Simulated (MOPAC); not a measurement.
**Property calculation of Si₂SbH₆**

Si₂SbH₆, multiplicity 2, SMILES [SiH3][Sb][SiH3], computed with PM6, unrestricted, COSMO solvent methanol (MOPAC 23.2.5).

The geometry comes from this level: GFN2-xTB.

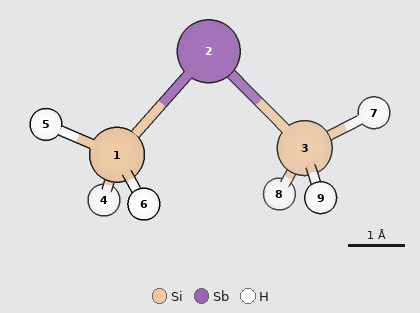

Fig. 1: The input geometry (ball-and-stick view, seen at a tilt; atoms are numbered from 1 in the order of the input). Sticks mark near contacts.

Input (mol.mop):
```
LOCALIZE ITRY=300 SHIFT=20 1SCF MULLIK CHARGE=0 DOUBLET EPS=32.6 PM6 AUX(PRECISION=6) THREADS=1
H6SbSi2 charge 0

Si    -0.781890     1.212690    -1.047250
Sb     1.638920     0.524940    -0.702390
Si     0.867820    -1.185640     1.010400
H     -1.597830     0.088740    -1.504050
H     -0.875850     2.271130    -2.046750
H     -1.378300     1.709920     0.191830
H      2.006740    -1.922750     1.546490
H     -0.057570    -2.152300     0.421480
H      0.177970    -0.546720     2.130240
```

Machine: 1 thread of Arm Neoverse N1, 16 GiB of memory available, shared host.

Launched with:
```bash
mopac mol.mop
```

What the program printed:
```
MOPAC v23.2.5
PM6 CALCULATION RESULTS

 *  PM6        - The PM6 Hamiltonian to be used
 *  DOUBLET    - SPIN STATE DEFINED AS A DOUBLET
 *
 *
 *
 *                 CHARGE ON SYSTEM = 0
 *
 *
 *
 *  EPS=32.6   - USE COSMO IMPLICIT SOLVATION MODEL
 *  1SCF       - DO 1 SCF AND THEN STOP
 *  THREADS=1  - MULTI-THREADING NOT USED
 *  SHIFT      - A DAMPING FACTOR OF   20.00 DEFINED
 *  ITRY=      - DO A MAXIMUM OF   300 ITERATIONS FOR SCF
 *  AUX        - OUTPUT AUXILIARY INFORMATION
 *  LOCALIZE   - LOCALIZED ORBITALS TO BE PRINTED
 *  MULLIK     - THE MULLIKEN ANALYSIS TO BE PERFORMED
LOCALIZE ITRY=300 SHIFT=20 1SCF MULLIK CHARGE=0 DOUBLET EPS=32.6 PM6 AUX(PRECISION=6) THREADS=1
 H6SbSi2 charge 0

   ATOM   CHEMICAL          X               Y               Z
  NUMBER   SYMBOL      (ANGSTROMS)     (ANGSTROMS)     (ANGSTROMS)

     1      Si         -0.78189000  *   1.21269000  *  -1.04725000  *
     2      Sb          1.63892000  *   0.52494000  *  -0.70239000  *
     3      Si          0.86782000  *  -1.18564000  *   1.01040000  *
     4       H         -1.59783000  *   0.08874000  *  -1.50405000  *
     5       H         -0.87585000  *   2.27113000  *  -2.04675000  *
     6       H         -1.37830000  *   1.70992000  *   0.19183000  *
     7       H          2.00674000  *  -1.92275000  *   1.54649000  *
     8       H         -0.05757000  *  -2.15230000  *   0.42148000  *
     9       H          0.17797000  *  -0.54672000  *   2.13024000  *

          CARTESIAN COORDINATES

    NO.       ATOM           X           Y           Z

     1        Si         -0.7819      1.2127     -1.0473
     2        Sb          1.6389      0.5249     -0.7024
     3        Si          0.8678     -1.1856      1.0104
     4         H         -1.5978      0.0887     -1.5040
     5         H         -0.8759      2.2711     -2.0467
     6         H         -1.3783      1.7099      0.1918
     7         H          2.0067     -1.9228      1.5465
     8         H         -0.0576     -2.1523      0.4215
     9         H          0.1780     -0.5467      2.1302

           Empirical Formula: H6 Si2 Sb  =     9 atoms

      MOLECULAR POINT GROUP   :   C2v

 DOUBLET STATE CALCULATION

          UHF CALCULATION, NO. OF ALPHA ELECTRONS =   10
                           NO. OF BETA  ELECTRONS =    9

 -------------------------------------------------------------------------------
 LOCALIZE ITRY=300 SHIFT=20 1SCF MULLIK CHARGE=0 DOUBLET EPS=32.6 PM6 AUX(PRECISION=6) THREADS=1
 H6SbSi2 charge 0

     1SCF WAS SPECIFIED, SO BFGS WAS NOT USED
     SCF FIELD WAS ACHIEVED

                              PM6 CALCULATION

          FINAL HEAT OF FORMATION =        -36.09545 KCAL/MOL =    -151.02336 KJ/MOL
          VAN DER WAALS AREA      =        155.27 SQUARE ANGSTROMS

          DIELECTRIC ENERGY       =         -0.08403 EV
          COSMO AREA              =        155.27 SQUARE ANGSTROMS
          COSMO VOLUME            =        160.23 CUBIC ANGSTROMS

          IONIZATION POTENTIAL    =          9.095057 EV
          ALPHA SOMO LUMO (EV)    =         -9.095 -0.057
          BETA  SOMO LUMO (EV)    =         -9.294 -0.931
          NO. OF ALPHA ELECTRONS  =         10
          NO. OF BETA  ELECTRONS  =          9
          MOLECULAR WEIGHT        =        183.9684         POINT GROUP:  C2v

          MOLECULAR DIMENSIONS (Angstroms)

            Atom       Atom       Distance
            H     7    H     5     6.22971
            H     8   Sb     2     2.92141
            H     9    H     4     2.15716

          SCF CALCULATIONS        =          2

          WALL-CLOCK TIME         =      0.031 SECONDS
          COMPUTATION TIME        =      0.030 SECONDS

   ATOM   CHEMICAL          X               Y               Z
  NUMBER   SYMBOL      (ANGSTROMS)     (ANGSTROMS)     (ANGSTROMS)

     1      Si         -0.78189000  *   1.21269000  *  -1.04725000  *
     2      Sb          1.63892000  *   0.52494000  *  -0.70239000  *
     3      Si          0.86782000  *  -1.18564000  *   1.01040000  *
     4       H         -1.59783000  *   0.08874000  *  -1.50405000  *
     5       H         -0.87585000  *   2.27113000  *  -2.04675000  *
     6       H         -1.37830000  *   1.70992000  *   0.19183000  *
     7       H          2.00674000  *  -1.92275000  *   1.54649000  *
     8       H         -0.05757000  *  -2.15230000  *   0.42148000  *
     9       H          0.17797000  *  -0.54672000  *   2.13024000  *

                             CARTESIAN COORDINATES

   1   Si       -0.781890000     1.212690000    -1.047250000
   2   Sb        1.638920000     0.524940000    -0.702390000
   3   Si        0.867820000    -1.185640000     1.010400000
   4    H       -1.597830000     0.088740000    -1.504050000
   5    H       -0.875850000     2.271130000    -2.046750000
   6    H       -1.378300000     1.709920000     0.191830000
   7    H        2.006740000    -1.922750000     1.546490000
   8    H       -0.057570000    -2.152300000     0.421480000
   9    H        0.177970000    -0.546720000     2.130240000

           Empirical Formula: H6 Si2 Sb  =     9 atoms

      MOLECULAR POINT GROUP   :   C2v

          ALPHA EIGENVALUES
 -20.72676 -19.76524 -14.00786 -12.75949 -12.48697 -12.03441 -11.93245  -9.72147
  -9.18224  -9.09506  -0.05699   0.06372   0.30570   0.66047   0.69591   1.00676
   1.52934   1.57618   1.66958   1.69226   1.87988   1.94314   3.32453   3.37295
   4.41716   4.44468   4.48214   4.53766 104.75370 105.27633 105.59022 107.77203
 107.79431

           BETA EIGENVALUES
 -20.68948 -19.76714 -13.42104 -12.47721 -12.40329 -11.99314 -11.80910  -9.76039
  -9.29422  -0.93078   0.00851   0.04946   0.40378   0.69978   1.00038   1.39861
   1.52889   1.59773   1.68008   1.92217   1.92711   2.12527   3.36962   3.45494
   4.43295   4.48472   4.52440   4.55529 108.03613 108.07000 110.10471 110.16186
 110.92583

              NET ATOMIC CHARGES AND DIPOLE CONTRIBUTIONS

  ATOM NO.   TYPE          CHARGE      No. of ELECS.   s-Pop       p-Pop       d-Pop
    1         Si          -0.152757        4.1528     1.26599     2.44598     0.44079
    2         Sb           0.481007        4.5190     1.66060     2.85285     0.00555
    3         Si          -0.152821        4.1528     1.26600     2.44619     0.44063
    4          H          -0.030895        1.0309     1.03089
    5          H          -0.025368        1.0254     1.02537
    6          H          -0.031654        1.0317     1.03165
    7          H          -0.025096        1.0251     1.02510
    8          H          -0.031311        1.0313     1.03131
    9          H          -0.031106        1.0311     1.03111
 DIPOLE           X         Y         Z       TOTAL
 POINT-CHG.     4.017     1.281    -1.721     4.554
 HYBRID        -3.287    -1.052     1.410     3.729
 SUM            0.729     0.228    -0.310     0.825

          ATOMIC ORBITAL ELECTRON POPULATIONS

     Atom    s        px        py        pz      x^2-y^2     xz        z^2       yz        xy
    1 Si   1.26599   0.92593   0.76535   0.75470   0.07013   0.06384   0.07540   0.14137   0.09005
    2 Sb   1.66060   1.06319   0.87756   0.91210   0.00143   0.00088   0.00071   0.00166   0.00087
    3 Si   1.26600   0.76948   0.83855   0.83816   0.02297   0.11123   0.04481   0.11658   0.14504
    4  H   1.03089
    5  H   1.02537
    6  H   1.03165
    7  H   1.02510
    8  H   1.03131
    9  H   1.03111

                    (SZ)    =    0.500000
                    (S**2)  =    0.761131

          ATOMIC ORBITAL SPIN POPULATIONS

    Atom   Total    s     px     py     pz   x^2-y^2  xz     z^2    yz     xy
         Atomic
    1 Si  0.0178 -0.000  0.002 -0.006 -0.008 -0.001  0.016  0.000 -0.000  0.015
    2 Sb  0.8912  0.053 -0.043  0.416  0.464  0.000  0.000  0.000  0.000  0.000
    3 Si  0.0178 -0.000 -0.003 -0.004 -0.005  0.003  0.005  0.016 -0.001  0.007
    4  H  0.0186  0.019
    5  H -0.0008 -0.001
    6  H  0.0189  0.019
    7  H -0.0008 -0.001
    8  H  0.0185  0.018
    9  H  0.0189  0.019

          NUMBER OF ITERATIONS =   8
          LOCALIZATION VALUE =   5.831071444

 NUMBER OF CENTERS  LMO ENERGY     COMPOSITION OF ORBITALS
                                   (AS PERCENT OF THE LMO)

  1    2.0122        -13.98715   H  8 52.15   SI 3 47.43
  2    2.0122        -13.98533   H  4 52.13   SI 1 47.45
  3    2.0214        -13.98475   H  7 50.92   SI 3 48.52
  4    2.0120        -13.98180   H  9 52.16   SI 3 47.43
  5    2.0213        -13.98006   H  5 50.93   SI 1 48.51
  6    2.0120        -13.97901   H  6 52.19   SI 1 47.40
  7    1.9658        -13.38031   SI 1 59.82   SB 2 38.83   SI 3  1.18
  8    1.9661        -13.37497   SI 3 59.80   SB 2 38.84   SI 1  1.18
  9    1.0260        -11.56290   SB 2 98.72
 10    1.1606         -9.49568   SB 2 92.70   SI 1  3.44   SI 3  3.44

                     LOCALIZED ORBITALS

    ROOT NO.    1           2           3           4           5           6

           -13.98715   -13.98533   -13.98475   -13.98180   -13.98006   -13.97901

  S Si   1  -0.00575     0.36472     0.01445    -0.00552     0.36650     0.36411
 PX Si   1   0.00020    -0.31398     0.02284    -0.00012    -0.06101    -0.23561
 PY Si   1  -0.00045    -0.39652     0.00386    -0.00402     0.39394     0.18218
 PZ Si   1   0.00416    -0.16450    -0.00648     0.00002    -0.36849     0.44073
 X2 Si   1  -0.00073    -0.06554     0.01167     0.00044    -0.10741     0.00750
 XZ Si   1  -0.00463     0.07372    -0.00892    -0.00893     0.00963    -0.14030
 Z2 Si   1  -0.00066    -0.08581    -0.00463     0.00289     0.04945     0.14431
 YZ Si   1  -0.00116     0.10124     0.01556    -0.00046    -0.20465     0.12058
 XY Si   1   0.00934     0.17685     0.00879     0.00494    -0.01018    -0.05807

  S Sb   2  -0.01268    -0.01274    -0.02554    -0.01277    -0.02555    -0.01276
 PX Sb   2   0.00390     0.03900     0.03984     0.00402     0.04046     0.03873
 PY Sb   2   0.03283    -0.01801     0.01329     0.03146     0.01241    -0.01898
 PZ Sb   2  -0.03036     0.01325    -0.01763    -0.03146    -0.01687     0.01180
 X2 Sb   2  -0.00083     0.00158    -0.00176     0.00080    -0.00055     0.00058
 XZ Sb   2  -0.00032     0.00132     0.00181    -0.00103     0.00249    -0.00144
 Z2 Sb   2  -0.00158    -0.00039     0.00053     0.00171    -0.00020    -0.00091
 YZ Sb   2  -0.00089    -0.00037    -0.00296    -0.00099    -0.00213     0.00003
 XY Sb   2   0.00119     0.00100    -0.00190     0.00001    -0.00282    -0.00152

  S Si   3   0.36462    -0.00572     0.36673     0.36436     0.01447    -0.00554
 PX Si   3  -0.33957    -0.00227     0.40712    -0.25555     0.01892    -0.00266
 PY Si   3  -0.35988     0.00333    -0.28786     0.21315     0.00956    -0.00042
 PZ Si   3  -0.19501     0.00095     0.21450     0.41496    -0.01144    -0.00302
 X2 Si   3  -0.00781     0.00722     0.08194     0.00238     0.00202     0.00783
 XZ Si   3   0.11211    -0.00019     0.11456    -0.14834    -0.01427    -0.00481
 Z2 Si   3  -0.05829    -0.00535    -0.07525     0.08929     0.00168    -0.00208
 YZ Si   3   0.11340     0.00429    -0.07022     0.14281     0.00874     0.00478
 XY Si   3   0.17220     0.00344    -0.16024    -0.09047     0.01640    -0.00099

  S  H   4   0.00259     0.72203    -0.00056     0.00141    -0.02715    -0.03046

  S  H   5   0.00400    -0.02924    -0.00613     0.00381     0.71367    -0.02919

  S  H   6   0.00145    -0.03036    -0.00060     0.00257    -0.02701     0.72241

  S  H   7  -0.02930     0.00396     0.71357    -0.02927    -0.00613     0.00384

  S  H   8   0.72216     0.00261    -0.02715    -0.03042    -0.00056     0.00140

  S  H   9  -0.03041     0.00146    -0.02710     0.72223    -0.00060     0.00255

    ROOT NO.    7           8           9          10

           -13.38031   -13.37497   -11.56290    -9.49568

  S Si   1   0.48226    -0.00912    -0.01163    -0.00002
 PX Si   1   0.55148    -0.02434     0.02694     0.01061
 PY Si   1  -0.15849    -0.04175     0.02573     0.07964
 PZ Si   1   0.08063     0.04258    -0.02798     0.08418
 X2 Si   1   0.12566    -0.03809     0.03007     0.02137
 XZ Si   1   0.03763     0.04155    -0.02681     0.10322
 Z2 Si   1  -0.08243     0.01310    -0.01166    -0.00859
 YZ Si   1  -0.00859    -0.04960     0.03152    -0.01397
 XY Si   1  -0.07591    -0.04158     0.02507     0.09746

  S Sb   2   0.22089     0.22100     0.87016     0.00099
 PX Sb   2  -0.54497    -0.14668     0.42138     0.08901
 PY Sb   2   0.17875    -0.39997     0.13412     0.65857
 PZ Sb   2  -0.09974     0.39684    -0.18184     0.69611
 X2 Sb   2   0.01989    -0.00629    -0.02062     0.00303
 XZ Sb   2   0.00090    -0.01372     0.01243    -0.01654
 Z2 Sb   2  -0.01165     0.00494     0.01185     0.01304
 YZ Sb   2   0.00679    -0.01148     0.02656     0.00156
 XY Sb   2  -0.00544     0.01483    -0.00385    -0.01727

  S Si   3  -0.00912     0.48197    -0.01160    -0.00007
 PX Si   3  -0.06263     0.17357     0.04633     0.01068
 PY Si   3   0.01393     0.39110    -0.00253     0.07943
 PZ Si   3  -0.00518    -0.39104    -0.00375     0.08424
 X2 Si   3  -0.02021    -0.05394     0.01248    -0.04892
 XZ Si   3   0.05131    -0.06271    -0.03648     0.04870
 Z2 Si   3   0.00099     0.03120     0.00016    -0.11128
 YZ Si   3  -0.03676    -0.13389     0.01896    -0.00076
 XY Si   3  -0.05599     0.06305     0.03912     0.06088

  S  H   4  -0.01631    -0.00823     0.01827     0.03245

  S  H   5  -0.01406     0.03062    -0.00619     0.00021

  S  H   6  -0.01618    -0.00801     0.01817    -0.03266

  S  H   7   0.03061    -0.01410    -0.00618     0.00029

  S  H   8  -0.00831    -0.01629     0.01828     0.03236

  S  H   9  -0.00795    -0.01622     0.01813    -0.03273

          BONDING CONTRIBUTION OF EACH ALPHA M.O.

  0.9877  0.9878  0.9937  0.9877  0.9937  0.9877  0.9636  0.9638  0.0472  0.2668
 -0.3973 -0.5741 -0.2256 -0.3992 -0.3207 -0.2122 -0.1987 -0.1595 -0.0094 -0.0324
 -0.4669 -0.3543 -0.8715 -0.8512 -0.7635 -0.7777 -0.7802 -0.7837 -0.0004 -0.0000
 -0.0000 -0.0001 -0.0011

           LOCALIZED BETA MOLECULAR ORBITALS

          NUMBER OF ITERATIONS =  10
          LOCALIZATION VALUE =   4.940335925

 NUMBER OF CENTERS  LMO ENERGY     COMPOSITION OF ORBITALS
                                   (AS PERCENT OF THE LMO)

  1    2.0308        -13.99312   H  8 50.41   SI 3 48.81
  2    2.0308        -13.99137   H  4 50.39   SI 1 48.83
  3    2.0310        -13.98764   H  9 50.38   SI 3 48.83
  4    2.0310        -13.98479   H  6 50.41   SI 1 48.80
  5    2.0207        -13.97729   H  7 51.01   SI 3 48.44
  6    2.0207        -13.97266   H  5 51.03   SI 1 48.43
  7    1.9799        -13.41455   SI 1 58.75   SB 2 39.97   SI 3  1.08
  8    1.9801        -13.40909   SI 3 58.74   SB 2 39.98   SI 1  1.08
  9    1.0300        -10.88449   SB 2 98.53

                     LOCALIZED ORBITALS

    ROOT NO.    1           2           3           4           5           6

           -13.99312   -13.99137   -13.98764   -13.98479   -13.97729   -13.97266

  S Si   1  -0.00523     0.37454    -0.00500     0.37407     0.01437     0.36480
 PX Si   1  -0.00054    -0.31043     0.00081    -0.22903     0.02236    -0.05782
 PY Si   1  -0.00724    -0.40981     0.00162     0.19169     0.00356     0.39389
 PZ Si   1  -0.00180    -0.17533     0.00720     0.45403    -0.00627    -0.36900
 X2 Si   1  -0.00316    -0.06867     0.00174     0.00980     0.01125    -0.10715
 XZ Si   1  -0.01469     0.06143     0.00190    -0.12621    -0.00859     0.01039
 Z2 Si   1   0.00100    -0.08462     0.00174     0.14328    -0.00447     0.04908
 YZ Si   1  -0.00026     0.10285    -0.00237     0.11861     0.01507    -0.20590
 XY Si   1  -0.00082     0.16365     0.01466    -0.04637     0.00827    -0.01142

  S Sb   2  -0.01475    -0.01482    -0.01478    -0.01477    -0.02895    -0.02897
 PX Sb   2  -0.00337     0.02946     0.00862     0.04108     0.03522     0.03587
 PY Sb   2  -0.01360    -0.06126     0.07353     0.02631     0.01137     0.01067
 PZ Sb   2  -0.07445    -0.03371     0.01809     0.05850    -0.01615    -0.01522
 X2 Sb   2  -0.00150     0.00139     0.00059     0.00063    -0.00230    -0.00104
 XZ Sb   2   0.00051     0.00244    -0.00205    -0.00234     0.00186     0.00257
 Z2 Sb   2  -0.00210    -0.00098     0.00288    -0.00013     0.00094     0.00019
 YZ Sb   2  -0.00039     0.00038    -0.00032     0.00097    -0.00162    -0.00076
 XY Sb   2   0.00247     0.00205    -0.00068    -0.00254    -0.00160    -0.00256

  S Si   3   0.37441    -0.00519     0.37434    -0.00503     0.36503     0.01439
 PX Si   3  -0.34004    -0.00374    -0.25296    -0.00246     0.40918     0.01836
 PY Si   3  -0.36730    -0.00241     0.22846     0.00625    -0.28633     0.00942
 PZ Si   3  -0.21082    -0.00592     0.42329     0.00325     0.21253    -0.01132
 X2 Si   3  -0.00239     0.01184    -0.00467     0.00301     0.08154     0.00184
 XZ Si   3   0.10655    -0.00490    -0.14142     0.00116     0.11492    -0.01377
 Z2 Si   3  -0.04386     0.00561     0.07530    -0.01325    -0.07506     0.00176
 YZ Si   3   0.11308     0.00430     0.14230     0.00447    -0.07198     0.00838
 XY Si   3   0.16394    -0.00369    -0.08318     0.00488    -0.16094     0.01578

  S  H   4  -0.00284     0.70984     0.00621    -0.02514    -0.00095    -0.02906

  S  H   5   0.00418    -0.02806     0.00405    -0.02792    -0.00594     0.71433

  S  H   6   0.00624    -0.02509    -0.00296     0.71002    -0.00088    -0.02885

  S  H   7  -0.02815     0.00412    -0.02797     0.00410     0.71423    -0.00595

  S  H   8   0.71002    -0.00282    -0.02510     0.00618    -0.02907    -0.00093

  S  H   9  -0.02515     0.00626     0.70981    -0.00298    -0.02893    -0.00090

    ROOT NO.    7           8           9

           -13.41455   -13.40909   -10.88449

  S Si   1   0.46823    -0.01001    -0.01094
 PX Si   1   0.55513    -0.02174     0.02706
 PY Si   1  -0.15329    -0.04044     0.02838
 PZ Si   1   0.07507     0.04097    -0.03034
 X2 Si   1   0.12983    -0.03553     0.03082
 XZ Si   1   0.03558     0.04035    -0.03062
 Z2 Si   1  -0.08461     0.01189    -0.01141
 YZ Si   1  -0.00886    -0.04758     0.03342
 XY Si   1  -0.07494    -0.04075     0.02942

  S Sb   2   0.26522     0.26531     0.81274
 PX Sb   2  -0.52934    -0.12458     0.50202
 PY Sb   2   0.18928    -0.39876     0.16036
 PZ Sb   2  -0.11209     0.39259    -0.21590
 X2 Sb   2   0.02317    -0.00153     0.00067
 XZ Sb   2  -0.00010    -0.01390     0.00544
 Z2 Sb   2  -0.01428     0.00134    -0.00302
 YZ Sb   2  -0.00394    -0.02117    -0.01703
 XY Sb   2  -0.00677     0.01233    -0.00850

  S Si   3  -0.01001     0.46796    -0.01092
 PX Si   3  -0.05947     0.18186     0.04932
 PY Si   3   0.01442     0.38953    -0.00402
 PZ Si   3  -0.00609    -0.39081    -0.00254
 X2 Si   3  -0.02006    -0.05223     0.01576
 XZ Si   3   0.04877    -0.06612    -0.03887
 Z2 Si   3   0.00139     0.03063    -0.00127
 YZ Si   3  -0.03646    -0.13590     0.02265
 XY Si   3  -0.05325     0.06597     0.04148

  S  H   4  -0.01900    -0.00680     0.01886

  S  H   5  -0.01501     0.02990    -0.00840

  S  H   6  -0.01888    -0.00657     0.01871

  S  H   7   0.02988    -0.01504    -0.00839

  S  H   8  -0.00688    -0.01896     0.01889

  S  H   9  -0.00651    -0.01893     0.01866

          BONDING CONTRIBUTION OF EACH BETA  M.O.

  1.0003  1.0004  1.0005  1.0005  0.9935  0.9935  0.9713  0.9715  0.0546 -0.1206
 -0.3618 -0.5878 -0.1905 -0.3925 -0.2146 -0.0641 -0.2024 -0.1225 -0.0005 -0.5351
 -0.3478 -0.0516 -0.8729 -0.8471 -0.7631 -0.7614 -0.7661 -0.7822 -0.0001 -0.0011
 -0.0000 -0.0000 -0.0003

           MULLIKEN POPULATION ANALYSIS

        MULLIKEN POPULATIONS AND CHARGES

      NO.  ATOM   POPULATION      CHARGE
        1   Si     4.198591     -0.198591
        2   Sb     4.365430      0.634570
        3   Si     4.198734     -0.198734
        4    H     1.043393     -0.043393
        5    H     1.031030     -0.031030
        6    H     1.044468     -0.044468
        7    H     1.030663     -0.030663
        8    H     1.043998     -0.043998
        9    H     1.043693     -0.043693

 *                    *
 * JOB ENDED NORMALLY *
 *                    *

 TOTAL JOB TIME:             0.05 SECONDS

 == MOPAC DONE ==
```

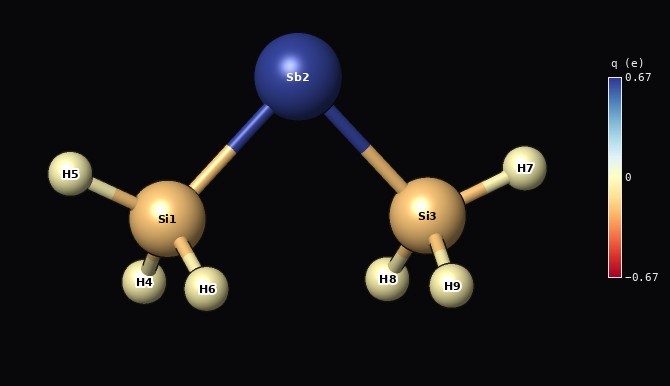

Fig. 2: Mulliken charges, as the colour of each atom (ball-and-stick view, seen at a tilt; atoms are numbered from 1 in the order of the input). By element: Si −0.20, Sb +0.63 and H −0.04 to −0.03 e.

Summary:

| quantity | value |
| --- | --- |
| outcome | converged |
| heat of formation | −36.10 kcal/mol |
| basis functions | 33 |
| ⟨S²⟩ | 0.761 |
| dipole moment | 0.82 D |
| peak memory | 0.12 GiB |

Settings chosen away from the usual ones: itry; shift. MOPAC's energies along a path are heats of formation.
